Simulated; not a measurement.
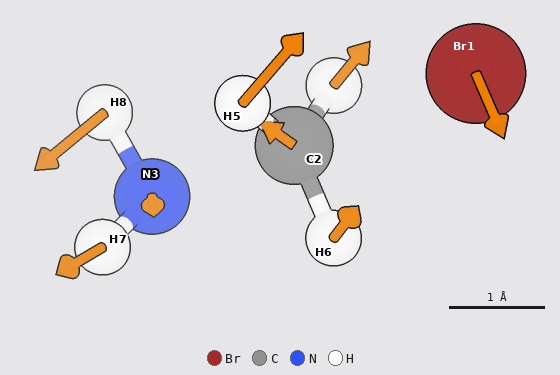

This is a constrained relaxation of CH5BrN (charge −1). The starting structure is drawn; orange arrows show the displacements, magnified 20 times. The two geometries are superimposed by the best rigid fit.

A ball-and-stick model, seen at a tilt.

The reaction that was planned forms C2–N3 and breaks Br1–C2 (atoms numbered from 1 in input order).

Method: RKS PBE0-D4/def2-SVPD. Set-up: held fixed: the distance between atoms 2 (C) and 3 (N), the distance between atoms 1 (Br) and 2 (C), counting from 1; force threshold 0.08 eV/Å; at most 120 steps.

Atoms of which element are displaced furthest, and by how much?

Hydrogen: up to 0.065 Å, against 0.043 Å for bromine.

What happened in the run?

The optimiser took 4 steps. The largest move after the best rigid fit is that of an H atom, 0.065 Å. By element the largest moves are H 0.065 Å, Br 0.043 Å, C 0.023 Å, N 0.017 Å. Among the contacts that change: C–H 1.070 → 1.081 Å, H–N 1.019 → 1.024 Å. Among the angles between lasting bonds that change: H–N–H 105.3° → 103.2°.

Time and hardware: the PBE0-D4/def2-SVPD run behind this (8 atoms in its input) needed 7 s on 4 threads (processor not recorded). The program was a development build.
